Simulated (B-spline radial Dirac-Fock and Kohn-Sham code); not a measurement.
Cf⁸⁴⁺ ([Ne] 3s2 3p2). The calculation used the impulse approximation on the Dirac–Fock momentum density (average of configuration) (a B-spline radial code).

What should this plot look like? The total Compton profile J(pz).

J(0) = 0.296 a.u.⁻¹; the profile falls to half at pz ≈ 16 a.u. and is 0.291 at 2 a.u. and 0.277 at 4 a.u. Its area over all pz is the number of electrons, 14.

Here it is:

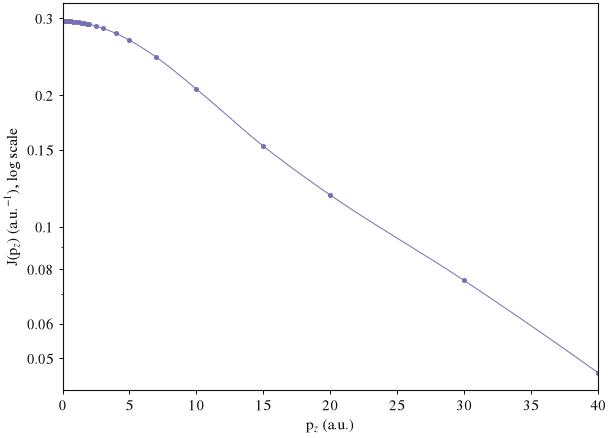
